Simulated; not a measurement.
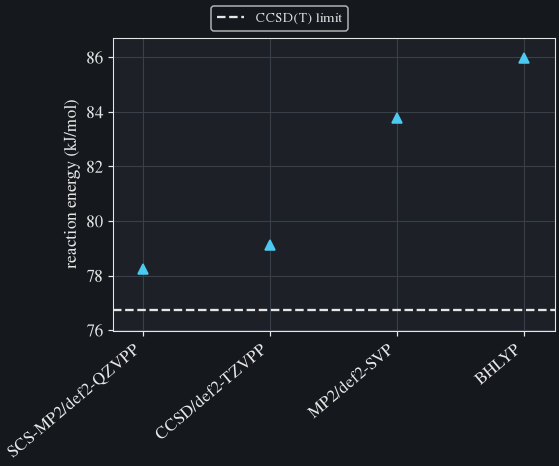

Electronic reaction energy of GaH₂O₂Cl ([OH][Ga]([OH])[Cl]) + NH₃ (N) → GaNH₄O₂ ([NH2][Ga]([OH])[OH]) + HCl (Cl) (SMILES in brackets) at several levels (functionals in def2-TZVPP unless a basis is named), isolated molecules at PBE0-D4 triple-zeta geometries, minima by their frequencies, no zero-point or thermal terms. The line is frozen-core CCSD(T) at the basis limit (MP2 extrapolated from triple and quadruple zeta, plus CCSD(T) less MP2 in a smaller set). The distance of SCS-MP2/def2-QZVPP, CCSD/def2-TZVPP and MP2/def2-SVP to the limit includes basis error.

**What do zero-point energy and temperature add?**

Zero-point change −10.1 kJ/mol; at 298.15 K and 1 bar the CCSD(T) limit plus thermal terms gives an enthalpy of reaction of 67.5 and a free energy of 67.8 kJ/mol (harmonic PBE0-D4 modes, ideal gas).

**Which level comes closest to the line (CCSD(T) limit), and which misses most?**

Closest SCS-MP2/def2-QZVPP (78.3 kJ/mol), against 76.7 kJ/mol; farthest BHLYP (86.0 kJ/mol).

Caveats: no scalar relativity up to krypton; outer-core shells are correlated without core-valence functions, which makes the correlated values less sure.
